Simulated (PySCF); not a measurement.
# B2F2H5P: the cost of one run

Programs: PySCF 2.14.0, with density-fitted response routines of our own. Each step states its level of theory. These are calculated values for one molecule in the gas phase, unless marked as measured. Atoms count from 0, in the outputs and in this text.

## 1. The starting structure

10 atoms, charge 0, multiplicity 1; geometry from: GFN2-xTB. The atoms were then displaced at random by about 0.01 Å, so the start is not that level's minimum.

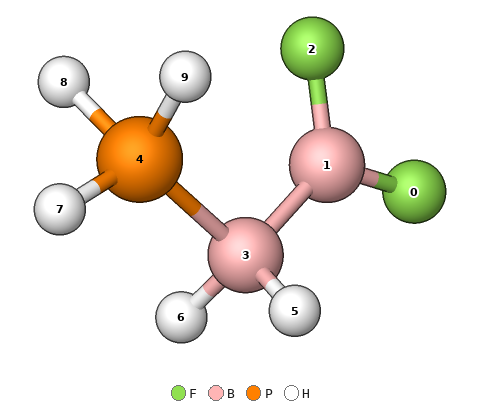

The starting geometry (fluorine green, boron pink, phosphorus orange, hydrogen white), atoms numbered.

## 2. Geometry optimisation at PBE0-D3(BJ)/def2-SVP

What the job is given:

```
{"job": {"xc": "PBE0", "basis": "def2-SVP", "d3": "d3bj", "grid": 1, "shake": 0.01, "kind": "geom"}, "charge": 0, "multiplicity": 1}
F      2.930390    -0.338870    -0.084140
B      1.628420    -0.074860     0.181980
F      1.502440     0.483910     1.398110
B      0.312050    -0.363640    -0.774390
P     -1.253030     0.215090     0.224160
H      0.056800    -1.512730    -1.001390
H      0.238170     0.262540    -1.783720
H     -2.504910     0.115350    -0.312890
H     -1.336480     1.547820     0.657570
H     -1.523420    -0.355530     1.473650
```

Run with:

```console
$ OMP_NUM_THREADS=1 python probes_run.py task.json out
```

The driver reads the jobs from task.json and runs them one after another.

**Question.** How long does this first job take on 1 thread of Arm Neoverse V1, shared host, and how much memory does it need?

About 30 s, with a peak of 0.4 GiB.
